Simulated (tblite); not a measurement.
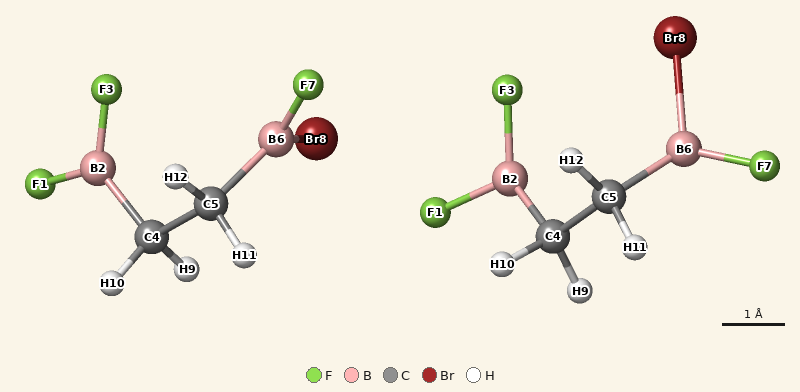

Two geometries of C2H4B2BrF3, drawn at one scale. One is the start of a relaxation, the other its converged end. Style: ball-and-stick. Shown at a tilt.

Computed with GFN2-xTB geometry optimisation, gas phase in tblite. 

Which geometry has the lower energy?

Answer. The left one is the relaxed one. The energy falls by 176.5 kJ/mol in 162 geometry steps. The largest move after the best rigid fit is that of Br8, 1.93 Å. By element the largest moves are Br 1.93 Å, F 1.65 Å, H 0.46 Å, B 0.39 Å, C 0.13 Å. Among the contacts that change: F1–B2 1.483 → 1.314 Å, B6–F7 1.460 → 1.314 Å, B6–Br8 2.019 → 1.875 Å, B2–F3 1.449 → 1.319 Å. Among the angles between lasting bonds that change: F1–B2–C4 115.3° → 123.2°, C5–C4–H9 114.8° → 109.6°, B6–C5–H12 114.1° → 109.6°. Cost: 1.8 s on 1 thread of Arm Neoverse N1, with other jobs on the host.
